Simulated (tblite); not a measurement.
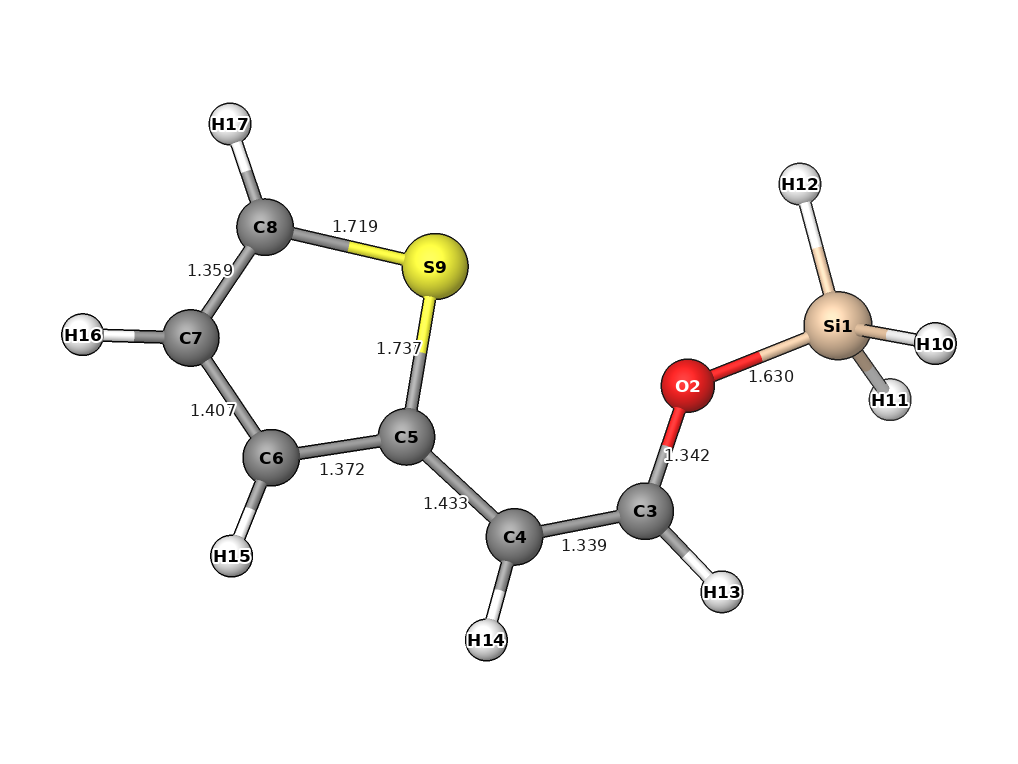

Bond lengths are marked in Å; every bond is drawn as one stick. The geometry was computed by an optimisation with GFN2-xTB. A GFN2-xTB frequency run at this geometry shows a minimum.

Q: Assign a bond order to each marked bond.

A: Si1–O2 single; O2–C3 single; C3–C4 double; C4–C5 single; C5–C6 aromatic; C5–S9 aromatic; C6–C7 aromatic; C7–C8 aromatic; C8–S9 aromatic.

Q: Write the SMILES.

A: [SiH3]O/C=C\c1cccs1

The GFN2-xTB harmonic vibrations run behind this (17 atoms in its input) took 0.79 s (wall time) on one thread of Arm Neoverse V1, with a peak memory of 0.18 GiB. The host was shared with other jobs, which can slow a run.
